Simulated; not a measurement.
# CmCl3 (ReO3 type): equation of state and elastic constants

Method: DFT PBE, scalar-relativistic, plane waves, PAW.

### 1 Starting point

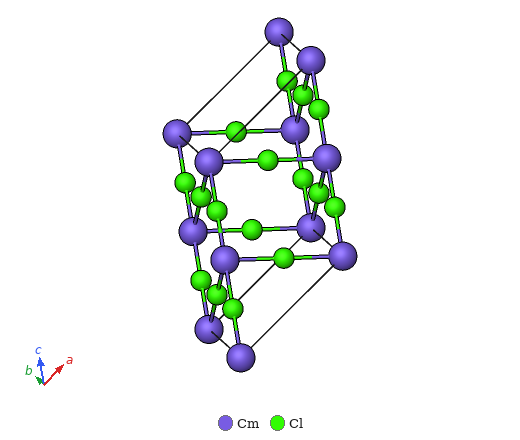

Start, viewed slightly off an axis; curium blue, chlorine green. Atoms on the faces are drawn again on the opposite ones.

Structure file:

```cif
data_structure
_symmetry_space_group_name_H-M 'P 1'
_symmetry_Int_Tables_number 1
_cell_length_a 7.6682
_cell_length_b 7.6682
_cell_length_c 10.8445
_cell_angle_alpha 45.000
_cell_angle_beta 45.000
_cell_angle_gamma 60.000
_cell_volume 318.84
loop_
_atom_site_label
_atom_site_type_symbol
_atom_site_fract_x
_atom_site_fract_y
_atom_site_fract_z
_atom_site_occupancy
Cm1 Cm 0.00000 0.00000 0.00000 1
Cl1 Cl 0.50000 0.00000 0.75000 1
Cl2 Cl 0.00000 0.00000 0.25000 1
Cl3 Cl 0.00000 0.50000 0.75000 1
Cm2 Cm 0.00000 0.00000 0.50000 1
Cl4 Cl 0.50000 0.00000 0.25000 1
Cl5 Cl 0.00000 0.00000 0.75000 1
Cl6 Cl 0.00000 0.50000 0.25000 1
```

An earlier run at PBE left this cell at 39.855 Å³/atom and 0.00 GPa (4×4×2 mesh). The large moments point both ways and cancel.

Volume factors to run: 0.980, 1.020, 0.960, 1.040, 1.070, 1.100.

### 2 Volume × 0.980

input.yaml reads:

```yaml
crystal:
  lattice:
    - [5.3858778591, 0.0, 5.3858778592]
    - [0.0, 5.3858778591, 5.3858778592]
    - [-1.0e-10, -1.0e-10, 10.7717557182]
  atoms:
    - { symbol: Cm, position: [0.0, 0.0, 0.0], spin: 7.25 }
    - { symbol: Cl, position: [0.5, 0.0, 0.75] }
    - { symbol: Cl, position: [0.0, 0.0, 0.25] }
    - { symbol: Cl, position: [0.0, 0.5, 0.75] }
    - { symbol: Cm, position: [0.0, 0.0, 0.5], spin: -7.25 }
    - { symbol: Cl, position: [0.5, 0.0, 0.25] }
    - { symbol: Cl, position: [0.0, 0.0, 0.75] }
    - { symbol: Cl, position: [0.0, 0.5, 0.25] }
basis:
  ecutwfc: 420
  ecutrho_ratio: 4
kpoints:
  mp_grid: { grid: [4, 4, 2] }
hamiltonian:
  xc: pbe
scf:
  occupations: { method: gaussian, width: 0.05 }
output:
  forces: true
  stress: true
  eigenvalues: true
  populations: true
magnetization:
  spin_polarized: true
relax:
  f_tol: 0.01
  max_steps: 40
```

Started as:

```
$ dft run input.yaml --threads 2 --pin off --max-ram 3072MiB --backend cpu --events-out ev --progress --plain --runs-dir out
```

What time and memory should one allow on 2 threads of Arm Neoverse V2, shared host?

About 10 s, with a peak of 0.77 GiB.
